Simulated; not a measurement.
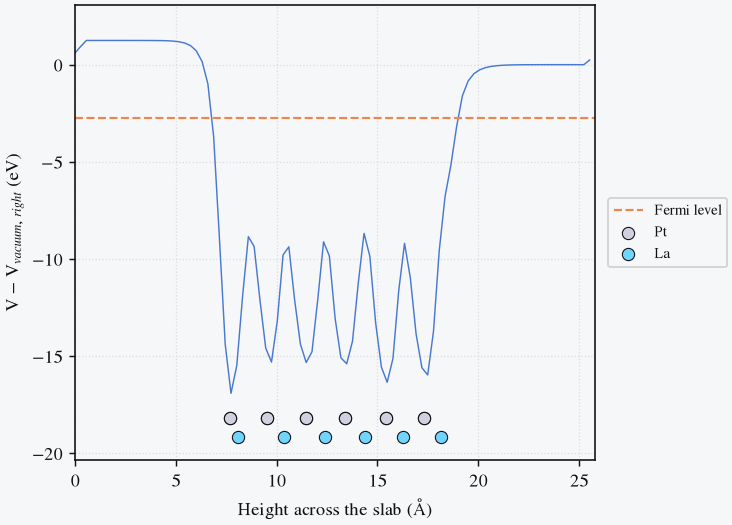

Plane-averaged electrostatic potential energy of an electron across the slab; circles at the bottom mark the heights of the atoms.

System: a (100) slab cut from LaPt2 (Fd-3m), ended by La above and Pt below, 18 atoms in the cell.

```
Pt La
1.0
     5.55990    0.00000    0.00000
     0.00000    5.55990    0.00000
     0.00000    0.00000   25.81148
Pt La
12 6
Cartesian
  4.2200 0.0000 7.7103
  1.3399 0.0000 7.7103
  2.7800 4.1675 9.5400
  2.7800 1.3924 9.5400
  1.3987 2.7800 11.4555
  4.1612 2.7800 11.4555
  0.0000 1.3859 13.4024
  0.0000 4.1740 13.4024
  4.1825 0.0000 15.4085
  1.3774 0.0000 15.4085
  2.7800 4.1083 17.3117
  2.7800 1.4516 17.3117
  0.0000 2.7800 8.0991
  0.0000 0.0000 10.3760
  2.7800 0.0000 12.4073
  2.7800 2.7800 14.4000
  0.0000 2.7800 16.2534
  0.0000 0.0000 18.1620
```

Level of theory: DFT PBE, scalar-relativistic, plane waves, PAW, no spin polarisation, 6×6×1 k mesh, Gaussian smearing of 0.1 eV.

Read off the work function of each face.

Answer. The work function is 2.74 eV at the right face and 3.99 eV at the left.

Do the two faces differ, and what does that say about the slab's dipole?

Answer. The vacuum level is 1.25 eV higher at the left than at the right, so the slab carries a dipole along its normal; the ramp in the vacuum, at or near the edge of the plot, is the dipole correction that keeps each side flat.

How thick are slab and vacuum?

Answer. The outermost atoms are 10.5 Å apart, which leaves 15.4 Å of vacuum in a cell 25.8 Å high.

Spin-orbit coupling is left out, which matters for Pt.

The PBE single point behind this (18 atoms in its input) needed 11 min of wall time on 4 threads of Arm Neoverse V1, with a peak memory of 6.4 GiB. The command was `dft run input.yaml --threads 4 --pin off --max-ram 10240MiB --backend cpu --events-out ev --progress --plain --runs-dir out`. The host was shared, and the program was a development build.
